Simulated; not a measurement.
# A K vacancy in perovskite KTaO3, 39 atoms, charge −1

Aim: the barrier for an atom's jump, from a relaxed start and a climbing-image band; single points by other levels frame it (PBEsol and HSE06).

Program: an electronic-structure code, PAW, plane waves. These are calculated values, not measurements.

## Step 1: The starting cell

39 atoms (7 K, 8 Ta, 24 O); a = 7.971 Å, b = 7.971 Å, c = 7.971 Å, α = 90.00°, β = 90.00°, γ = 90.00°. All atoms were shaken off their sites by about 0.02 Å along each axis. Defect site 1: (0.500, 0.500, 0.500).

The runs, in order: (2) PBEsol relaxation at the single k point (¼, ¼, ¼), on 1 × NVIDIA GB200 with 8 threads of Arm Neoverse-V2; (3) HSE06 single point at the single k point (¼, ¼, ¼), on 1 × NVIDIA GB200 with 8 threads of Arm Neoverse-V2; (4) PBEsol band at the single k point (¼, ¼, ¼), on 1 × NVIDIA GB200 with 8 threads of Arm Neoverse-V2; (5) HSE06 single point at the single k point (¼, ¼, ¼), on 1 × NVIDIA GB200 with 8 threads of Arm Neoverse-V2.

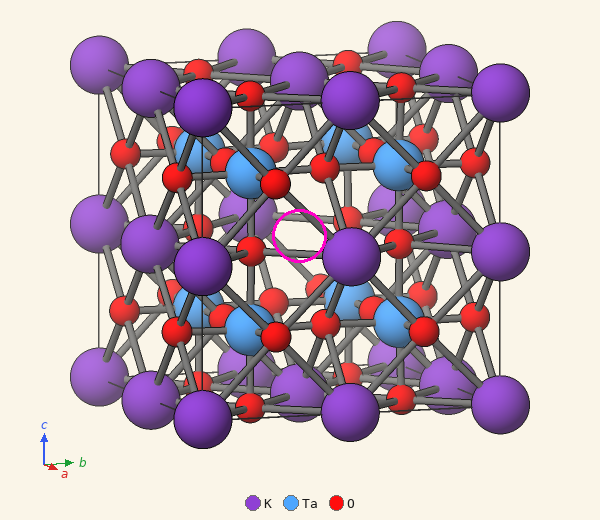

Start, viewed slightly off an axis; potassium purple, tantalum blue, oxygen red. Rings mark the defect. Atoms on faces are repeated.

## Step 2: Relaxation of the positions (PBEsol)

Contents of in.yaml:

```yaml
crystal:
  lattice:
    - [7.970878, 0.000000, 0.000000]
    - [0.000000, 7.970878, 0.000000]
    - [0.000000, 0.000000, 7.970878]
  atoms:
    - { symbol: K, position: [0.001110, 0.001716, 0.003787] }
    - { symbol: K, position: [0.002405, 0.001433, 0.494623] }
    - { symbol: K, position: [0.999378, 0.497475, 0.003073] }
    - { symbol: K, position: [0.998323, 0.502490, 0.501809] }
    - { symbol: K, position: [0.502719, 0.000512, 0.998000] }
    - { symbol: K, position: [0.498751, 0.998133, 0.497897] }
    - { symbol: K, position: [0.496432, 0.501650, 0.996678] }
    - { symbol: Ta, position: [0.250946, 0.248603, 0.248188] }
    - { symbol: Ta, position: [0.250294, 0.251890, 0.748131] }
    - { symbol: Ta, position: [0.255087, 0.753238, 0.249836] }
    - { symbol: Ta, position: [0.246118, 0.749175, 0.756258] }
    - { symbol: Ta, position: [0.751056, 0.247319, 0.245894] }
    - { symbol: Ta, position: [0.753143, 0.249165, 0.748503] }
    - { symbol: Ta, position: [0.750009, 0.748156, 0.247618] }
    - { symbol: Ta, position: [0.749637, 0.746453, 0.750081] }
    - { symbol: O, position: [0.252944, 0.247669, 0.997568] }
    - { symbol: O, position: [0.252798, 0.246076, 0.501665] }
    - { symbol: O, position: [0.245901, 0.752143, 0.001372] }
    - { symbol: O, position: [0.253974, 0.749985, 0.502423] }
    - { symbol: O, position: [0.749047, 0.248561, 0.995427] }
    - { symbol: O, position: [0.751400, 0.251193, 0.498069] }
    - { symbol: O, position: [0.753103, 0.755154, 0.998588] }
    - { symbol: O, position: [0.745653, 0.750277, 0.497418] }
    - { symbol: O, position: [0.998194, 0.248341, 0.256426] }
    - { symbol: O, position: [0.995943, 0.247365, 0.747016] }
    - { symbol: O, position: [0.000413, 0.745295, 0.250295] }
    - { symbol: O, position: [0.994977, 0.754403, 0.748859] }
    - { symbol: O, position: [0.502432, 0.245546, 0.246856] }
    - { symbol: O, position: [0.502907, 0.250590, 0.747461] }
    - { symbol: O, position: [0.497889, 0.751420, 0.247282] }
    - { symbol: O, position: [0.497792, 0.749384, 0.754448] }
    - { symbol: O, position: [0.247501, 0.000541, 0.249019] }
    - { symbol: O, position: [0.249670, 0.003465, 0.752860] }
    - { symbol: O, position: [0.252448, 0.498955, 0.251976] }
    - { symbol: O, position: [0.250344, 0.500195, 0.749555] }
    - { symbol: O, position: [0.753767, 0.000974, 0.250909] }
    - { symbol: O, position: [0.752428, 0.002219, 0.745280] }
    - { symbol: O, position: [0.753331, 0.499182, 0.252007] }
    - { symbol: O, position: [0.750201, 0.497536, 0.752674] }
  symmetry: { detect: false }
kpoints:
  mp_grid: { grid: [1, 1, 1], shift: [0.25, 0.25, 0.25] }
hamiltonian:
  xc: pbesol
total_charge: -1
scf:
  occupations: { method: fermi_dirac, width: 0.01 }
relax:
  f_tol: 0.03
  max_steps: 80
  escape_saddle: false
  adjacent_minimum: "off"
output:
  forces: true
  eigenvalues: true
  populations: true
  charged_corrections: { epsilon: 200 }
```

On the command line:

```
> dft run in.yaml --threads 8 --pin off --max-ram 118750MiB --runs-dir r --events-out ev --progress --plain --backend cuda --devices 0, --max-vram 170GiB
```

From the report of the run (the log itself wasn't saved):

| item | value |
| --- | --- |
| plane waves | 9843 |
| k points | 1 |
| bands | 195 |
| electrons | 312 |
| SCF iterations of the last step | 5 |
| free energy (eV) | -102560.1497 |
| E at zero smearing (eV) | -102560.1497 |
| Fermi energy (eV) | 9.553 |
| largest force (eV/Å) | 0.019 on atom 1 |
| monopole term (eV) | 0.013 |

It took 2.2 s on 1 × NVIDIA GB200 with 8 threads of Arm Neoverse-V2, shared host; peak host memory 1.6 GiB.

Step by step:

| accepted step | energy change (eV) | largest force component (eV/Å) | SCF cycles |
| --- | --- | --- | --- |
| 1 | 0.000 | 1.850 | 7 |
| 2 | -0.334 | 0.480 | 7 |
| 3 | -0.536 | 0.015 | 7 |
| 4 | -0.536 | 0.015 | 5 |

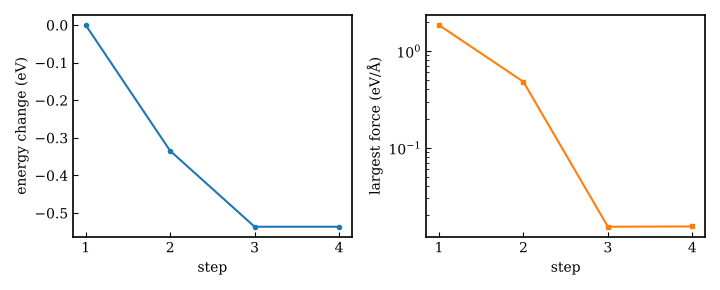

Energy and largest force component along the relaxation.

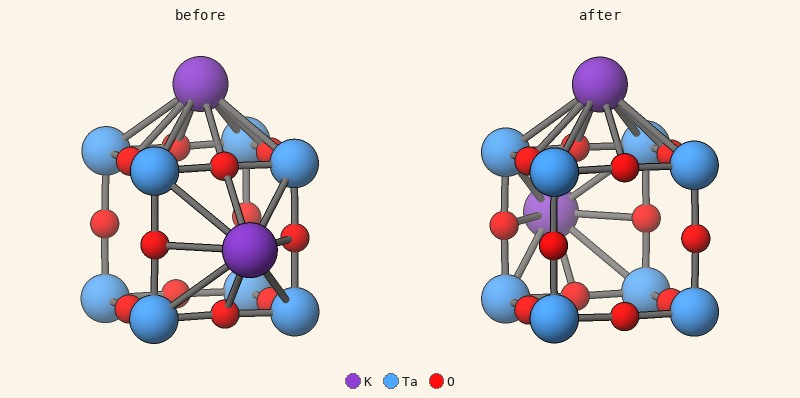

The atoms within about 4 Å of the defect, before and after.

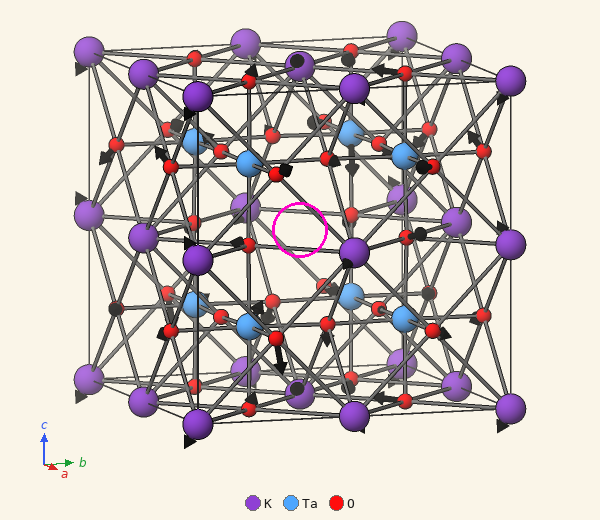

The relaxed cell; black arrows show the larger shifts of the atoms, drawn 15 times longer.

The shell about the vacant site (Å):

| atom | before (Å) | after (Å) | own shift (Å) |
| --- | --- | --- | --- |
| O31 | 2.840 | 2.840 | 0.039 |
| O35 | 2.814 | 2.842 | 0.029 |
| O29 | 2.801 | 2.842 | 0.048 |
| O30 | 2.842 | 2.843 | 0.019 |
| O19 | 2.796 | 2.846 | 0.061 |
| O17 | 2.825 | 2.847 | 0.047 |
| O39 | 2.834 | 2.847 | 0.030 |
| O21 | 2.819 | 2.848 | 0.035 |

At the single k point (¼, ¼, ¼) the filled levels end at 8.007 eV and the empty ones begin at 11.098 eV, a spacing of 3.09 eV.

## Step 3: HSE06 on the final geometry

Contents of in.yaml:

```yaml
crystal:
  lattice:
    - [7.970878, 0.000000, 0.000000]
    - [0.000000, 7.970878, 0.000000]
    - [0.000000, 0.000000, 7.970878]
  atoms:
    - { symbol: K, position: [0.000049, 0.999651, 0.999182] }
    - { symbol: K, position: [0.000045, 0.999779, 0.499868] }
    - { symbol: K, position: [0.000370, 0.499887, 0.999972] }
    - { symbol: K, position: [0.000386, 0.499810, 0.499194] }
    - { symbol: K, position: [0.500299, 0.000052, 0.999246] }
    - { symbol: K, position: [0.500404, 0.000000, 0.500044] }
    - { symbol: K, position: [0.500685, 0.499577, 0.999740] }
    - { symbol: Ta, position: [0.252036, 0.251838, 0.250960] }
    - { symbol: Ta, position: [0.252082, 0.251441, 0.747854] }
    - { symbol: Ta, position: [0.252548, 0.748833, 0.251623] }
    - { symbol: Ta, position: [0.251505, 0.748241, 0.748531] }
    - { symbol: Ta, position: [0.748889, 0.251394, 0.251356] }
    - { symbol: Ta, position: [0.748988, 0.251300, 0.748240] }
    - { symbol: Ta, position: [0.749384, 0.748325, 0.250896] }
    - { symbol: Ta, position: [0.748416, 0.748021, 0.747763] }
    - { symbol: O, position: [0.250144, 0.249692, 0.999481] }
    - { symbol: O, position: [0.247428, 0.247388, 0.499464] }
    - { symbol: O, position: [0.250838, 0.749873, 0.999530] }
    - { symbol: O, position: [0.247160, 0.752105, 0.499665] }
    - { symbol: O, position: [0.749808, 0.250078, 0.999679] }
    - { symbol: O, position: [0.752477, 0.247222, 0.499647] }
    - { symbol: O, position: [0.749772, 0.749454, 0.999858] }
    - { symbol: O, position: [0.753260, 0.752448, 0.499826] }
    - { symbol: O, position: [0.999948, 0.249630, 0.249497] }
    - { symbol: O, position: [0.000111, 0.250052, 0.749616] }
    - { symbol: O, position: [0.000173, 0.750052, 0.249153] }
    - { symbol: O, position: [0.000397, 0.749789, 0.750110] }
    - { symbol: O, position: [0.499920, 0.247491, 0.247214] }
    - { symbol: O, position: [0.500170, 0.247667, 0.751948] }
    - { symbol: O, position: [0.500165, 0.752024, 0.247700] }
    - { symbol: O, position: [0.500471, 0.752306, 0.751620] }
    - { symbol: O, position: [0.250429, 0.999634, 0.249719] }
    - { symbol: O, position: [0.250479, 0.999885, 0.749438] }
    - { symbol: O, position: [0.247412, 0.499630, 0.246819] }
    - { symbol: O, position: [0.247894, 0.499854, 0.752137] }
    - { symbol: O, position: [0.749828, 0.999740, 0.249548] }
    - { symbol: O, position: [0.750173, 0.999965, 0.750006] }
    - { symbol: O, position: [0.752841, 0.499762, 0.247578] }
    - { symbol: O, position: [0.753083, 0.499984, 0.752107] }
  symmetry: { detect: false }
kpoints:
  mp_grid: { grid: [1, 1, 1], shift: [0.25, 0.25, 0.25] }
hamiltonian:
  xc: hse06
total_charge: -1
scf:
  occupations: { method: fermi_dirac, width: 0.01 }
output:
  forces: true
  eigenvalues: true
  populations: true
  charged_corrections: { epsilon: 200 }
  eigenstates: { kpoints: [[0.25, 0.25, 0.25]], e_range: [-6.0, 6.0], localisation: true }
```

On the command line:

```
> dft run in.yaml --threads 8 --pin off --max-ram 118750MiB --runs-dir r --events-out ev --progress --plain --backend cuda --devices 0, --max-vram 170GiB
```

Only the run's report was kept, not its log:

| item | value |
| --- | --- |
| plane waves | 9843 |
| k points | 1 |
| bands | 195 |
| electrons | 312 |
| SCF iterations | 17 |
| outer exchange loops | 2 |
| free energy (eV) | -103882.1952 |
| E at zero smearing (eV) | -103882.1952 |
| Fermi energy (eV) | 9.348 |
| largest force (eV/Å) | 0.093 on atom 15 |
| monopole term (eV) | 0.013 |

Wall time 6 s (1 × NVIDIA GB200 with 8 threads of Arm Neoverse-V2, shared host); peak host memory 2.3 GiB.

Top filled level 7.042 eV, lowest empty level 11.655 eV: 4.61 eV apart at the single k point (¼, ¼, ¼).

Frontier states and how far they spread:

| level (eV) | spin | filling | atoms sharing it | main element | its share | largest atom |
| --- | --- | --- | --- | --- | --- | --- |
| -0.14 | both | 2.00 | 22.3 | O | 0.98 | – |
| -0.10 | both | 2.00 | 24.2 | O | 0.98 | – |
| -0.06 | both | 2.00 | 22.3 | O | 0.98 | – |
| -0.06 | both | 2.00 | 22.3 | O | 0.98 | – |
| 0.00 | both | 2.00 | 24.5 | O | 0.99 | – |
| 4.61 | both | 0.00 | 17.9 | Ta | 0.64 | – |
| 4.73 | both | 0.00 | 18.3 | Ta | 0.63 | – |
| 4.73 | both | 0.00 | 18.4 | Ta | 0.63 | – |

The largest force by HSE06 is only 0.09 eV/Å (on Ta15), so the positions lie close to this level's own in this cell.

## Step 4: Nudged elastic band for the jump

in.yaml, as its differences from that of step 3:

```diff
@@ -49,3 +49,3 @@
 hamiltonian:
-  xc: hse06
+  xc: pbesol
 total_charge: -1
@@ -53,7 +53,46 @@
   occupations: { method: fermi_dirac, width: 0.01 }
-output:
-  forces: true
-  eigenvalues: true
-  populations: true
-  charged_corrections: { epsilon: 200 }
-  eigenstates: { kpoints: [[0.25, 0.25, 0.25]], e_range: [-6.0, 6.0], localisation: true }
+neb:
+  images: 5
+  f_tol: 0.06
+  max_iterations: 90
+  relax_end_points: true
+  final_atoms:
+    - { symbol: K, position: [0.000049, 0.999651, 0.999182] }
+    - { symbol: K, position: [0.000045, 0.999779, 0.499868] }
+    - { symbol: K, position: [0.000370, 0.499887, 0.999972] }
+    - { symbol: K, position: [0.500000, 0.500000, 0.500000] }
+    - { symbol: K, position: [0.500299, 0.000052, 0.999246] }
+    - { symbol: K, position: [0.500404, 0.000000, 0.500044] }
+    - { symbol: K, position: [0.500685, 0.499577, 0.999740] }
+    - { symbol: Ta, position: [0.252036, 0.251838, 0.250960] }
+    - { symbol: Ta, position: [0.252082, 0.251441, 0.747854] }
+    - { symbol: Ta, position: [0.252548, 0.748833, 0.251623] }
+    - { symbol: Ta, position: [0.251505, 0.748241, 0.748531] }
+    - { symbol: Ta, position: [0.748889, 0.251394, 0.251356] }
+    - { symbol: Ta, position: [0.748988, 0.251300, 0.748240] }
+    - { symbol: Ta, position: [0.749384, 0.748325, 0.250896] }
+    - { symbol: Ta, position: [0.748416, 0.748021, 0.747763] }
+    - { symbol: O, position: [0.250144, 0.249692, 0.999481] }
+    - { symbol: O, position: [0.247428, 0.247388, 0.499464] }
+    - { symbol: O, position: [0.250838, 0.749873, 0.999530] }
+    - { symbol: O, position: [0.247160, 0.752105, 0.499665] }
+    - { symbol: O, position: [0.749808, 0.250078, 0.999679] }
+    - { symbol: O, position: [0.752477, 0.247222, 0.499647] }
+    - { symbol: O, position: [0.749772, 0.749454, 0.999858] }
+    - { symbol: O, position: [0.753260, 0.752448, 0.499826] }
+    - { symbol: O, position: [0.999948, 0.249630, 0.249497] }
+    - { symbol: O, position: [0.000111, 0.250052, 0.749616] }
+    - { symbol: O, position: [0.000173, 0.750052, 0.249153] }
+    - { symbol: O, position: [0.000397, 0.749789, 0.750110] }
+    - { symbol: O, position: [0.499920, 0.247491, 0.247214] }
+    - { symbol: O, position: [0.500170, 0.247667, 0.751948] }
+    - { symbol: O, position: [0.500165, 0.752024, 0.247700] }
+    - { symbol: O, position: [0.500471, 0.752306, 0.751620] }
+    - { symbol: O, position: [0.250429, 0.999634, 0.249719] }
+    - { symbol: O, position: [0.250479, 0.999885, 0.749438] }
+    - { symbol: O, position: [0.247412, 0.499630, 0.246819] }
+    - { symbol: O, position: [0.247894, 0.499854, 0.752137] }
+    - { symbol: O, position: [0.749828, 0.999740, 0.249548] }
+    - { symbol: O, position: [0.750173, 0.999965, 0.750006] }
+    - { symbol: O, position: [0.752841, 0.499762, 0.247578] }
+    - { symbol: O, position: [0.753083, 0.499984, 0.752107] }
```

On the command line:

```
> dft run in.yaml --threads 8 --pin off --max-ram 118750MiB --runs-dir r --events-out ev --progress --plain --backend cuda --devices 0, --max-vram 170GiB
```

Only the run's report was kept, not its log:

| item | value |
| --- | --- |
| plane waves | 9843 |
| k points | 1 |
| bands | 195 |
| electrons | 312 |
| SCF iterations of the last step | 5 |
| free energy (eV) | -102555.9145 |
| E at zero smearing (eV) | -102555.9145 |
| Fermi energy (eV) | 9.478 |
| largest force (eV/Å) | 0.034 on atom 12 |

Wall time 36 s (1 × NVIDIA GB200 with 8 threads of Arm Neoverse-V2, shared host); peak host memory 2 GiB.

Images of the final band:

| image | path (Å) | energy (eV) | K4: x | y | z (Å) |
| --- | --- | --- | --- | --- | --- |
| 0 | 0.00 | 0.000 | 0.003 | 3.984 | 3.983 |
| 1 | 0.70 | 0.805 | 0.637 | 3.957 | 3.953 |
| 2 | 1.41 | 2.866 | 1.297 | 3.938 | 3.933 |
| 3 | 2.11 | 4.236 | 1.991 | 3.925 | 3.920 |
| 4 | 2.83 | 2.832 | 2.692 | 3.938 | 3.934 |
| 5 | 3.54 | 0.758 | 3.359 | 3.958 | 3.955 |
| 6 | 4.25 | 0.000 | 3.988 | 3.984 | 3.983 |

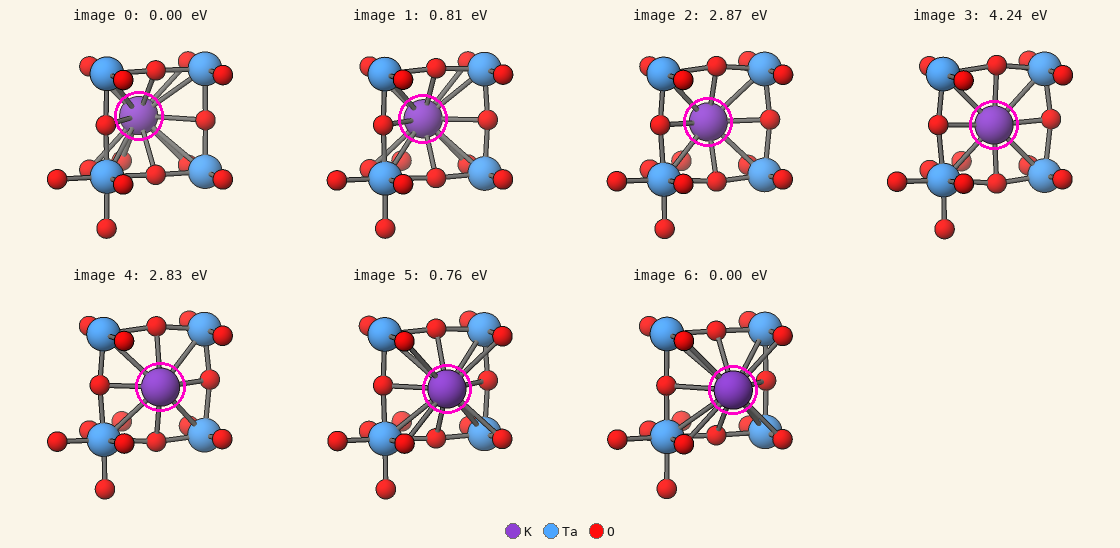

The atoms about the path in each image; K4 is ringed.

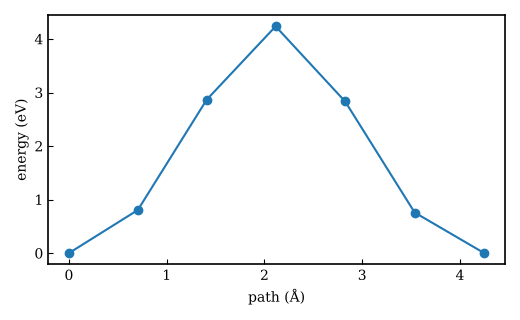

Energy along the path.

At the highest image the nearest atoms to K4 are O34 at 2.26 Å, O17 at 2.26 Å, O19 at 2.30 Å, O35 at 2.30 Å, Ta8 at 2.88 Å.

The barrier read from these images is 4.24 eV, at the single k point (¼, ¼, ¼) in a cell of 39 atoms; the order of the top was left open.

## Step 5: HSE06 on the same atoms

Contents of in.yaml:

```yaml
crystal:
  lattice:
    - [7.970878, 0.000000, 0.000000]
    - [0.000000, 7.970878, 0.000000]
    - [0.000000, 0.000000, 7.970878]
  atoms:
    - { symbol: K, position: [0.987078, 0.998822, 0.998594] }
    - { symbol: K, position: [0.994569, 0.997104, 0.498199] }
    - { symbol: K, position: [0.994551, 0.498362, 0.996797] }
    - { symbol: K, position: [0.249819, 0.492380, 0.491758] }
    - { symbol: K, position: [0.511120, 0.998601, 0.998376] }
    - { symbol: K, position: [0.503723, 0.996747, 0.498495] }
    - { symbol: K, position: [0.503759, 0.498645, 0.996450] }
    - { symbol: Ta, position: [0.248288, 0.236877, 0.236903] }
    - { symbol: Ta, position: [0.247542, 0.235121, 0.749501] }
    - { symbol: Ta, position: [0.247952, 0.749446, 0.234299] }
    - { symbol: Ta, position: [0.245200, 0.750413, 0.749699] }
    - { symbol: Ta, position: [0.747315, 0.253639, 0.253429] }
    - { symbol: Ta, position: [0.747112, 0.251489, 0.745363] }
    - { symbol: Ta, position: [0.747530, 0.745573, 0.251423] }
    - { symbol: Ta, position: [0.745593, 0.744253, 0.744178] }
    - { symbol: O, position: [0.252828, 0.240855, 0.000331] }
    - { symbol: O, position: [0.251349, 0.209361, 0.505360] }
    - { symbol: O, position: [0.252552, 0.769291, 0.999879] }
    - { symbol: O, position: [0.251056, 0.780711, 0.506250] }
    - { symbol: O, position: [0.750786, 0.251726, 0.002375] }
    - { symbol: O, position: [0.752020, 0.248177, 0.500964] }
    - { symbol: O, position: [0.751084, 0.750960, 0.002669] }
    - { symbol: O, position: [0.752005, 0.754841, 0.501067] }
    - { symbol: O, position: [0.004537, 0.251692, 0.251512] }
    - { symbol: O, position: [0.003000, 0.250065, 0.753206] }
    - { symbol: O, position: [0.003021, 0.753168, 0.249993] }
    - { symbol: O, position: [0.001054, 0.755035, 0.754875] }
    - { symbol: O, position: [0.498582, 0.253157, 0.253106] }
    - { symbol: O, position: [0.500098, 0.251236, 0.752222] }
    - { symbol: O, position: [0.499994, 0.752337, 0.251075] }
    - { symbol: O, position: [0.501748, 0.754034, 0.753928] }
    - { symbol: O, position: [0.252655, 0.000420, 0.240871] }
    - { symbol: O, position: [0.252544, 0.000177, 0.769061] }
    - { symbol: O, position: [0.251371, 0.505419, 0.208745] }
    - { symbol: O, position: [0.251000, 0.506182, 0.780238] }
    - { symbol: O, position: [0.750809, 0.002487, 0.251571] }
    - { symbol: O, position: [0.751067, 0.002807, 0.750789] }
    - { symbol: O, position: [0.751917, 0.501129, 0.248004] }
    - { symbol: O, position: [0.752049, 0.501230, 0.754679] }
  symmetry: { detect: false }
kpoints:
  mp_grid: { grid: [1, 1, 1], shift: [0.25, 0.25, 0.25] }
hamiltonian:
  xc: hse06
total_charge: -1
scf:
  occupations: { method: fermi_dirac, width: 0.01 }
output:
  forces: true
  eigenvalues: true
  populations: true
  charged_corrections: { epsilon: 200 }
  eigenstates: { kpoints: [[0.25, 0.25, 0.25]], e_range: [-6.0, 6.0], localisation: true }
```

On the command line:

```
> dft run in.yaml --threads 8 --pin off --max-ram 118750MiB --runs-dir r --events-out ev --progress --plain --backend cuda --devices 0, --max-vram 170GiB
```

From the report of the run (the log itself wasn't saved):

| item | value |
| --- | --- |
| plane waves | 9843 |
| k points | 1 |
| bands | 195 |
| electrons | 312 |
| SCF iterations | 20 |
| outer exchange loops | 2 |
| free energy (eV) | -103877.6320 |
| E at zero smearing (eV) | -103877.6320 |
| Fermi energy (eV) | 9.277 |
| largest force (eV/Å) | 0.195 on atom 8 |
| monopole term (eV) | 0.013 |

Wall time 6.4 s (1 × NVIDIA GB200 with 8 threads of Arm Neoverse-V2, shared host); peak host memory 2.3 GiB.

Spacing of the frontier levels at the single k point (¼, ¼, ¼): 4.37 eV (7.091 to 11.464 eV).

Frontier states and how far they spread:

| level (eV) | spin | filling | atoms sharing it | main element | its share | largest atom |
| --- | --- | --- | --- | --- | --- | --- |
| -0.23 | both | 2.00 | 13.3 | O | 0.95 | O34 (0.11) |
| -0.19 | both | 2.00 | 18.4 | O | 0.97 | – |
| -0.13 | both | 2.00 | 19.3 | O | 0.97 | – |
| -0.09 | both | 2.00 | 13.7 | O | 0.98 | O19 (0.12) |
| -0.09 | both | 2.00 | 14.0 | O | 0.98 | O37 (0.12) |
| 0.00 | both | 2.00 | 11.4 | O | 0.98 | O20 (0.11) |
| 4.37 | both | 0.00 | 10.3 | Ta | 0.59 | Ta8 (0.19) |
| 4.66 | both | 0.00 | 17.7 | Ta | 0.63 | Ta8 (0.10) |

## Step 6: Results

| level | time | top filled to lowest empty (eV) |
| --- | --- | --- |
| PBEsol, relaxation | 2.2 s (GPU) | 3.09 |
| HSE06 | 6 s (GPU) | 4.61 |
| HSE06, at the band's top | 6.4 s (GPU) | 4.37 |

```
                   quantity                             value
                 relaxation  4 recorded steps, 0.54 eV gained
              largest shift                     0.08 Å (Ta11)
barrier forwards, backwards                     4.24, 4.24 eV
                       jump                       K by 3.99 Å
            band iterations                                32
    top less start by HSE06                           4.56 eV
```

**In words.** The relaxation lowers the energy by 0.54 eV; the largest shift is 0.08 Å (Ta11). The PBEsol barrier is 4.24 eV forwards and 4.24 eV back, about 164 times kT at 300 K, without charge corrections. The cell's size and k points aren't converged for it. The program's check left the order of the top open. On the same two geometries HSE06 gives 4.56 eV. At the same k points, PBEsol gives a spacing 1.52 eV smaller than the 4.61 eV of HSE06. In a defect cell this spacing can involve defect levels, so it need not be the gap.
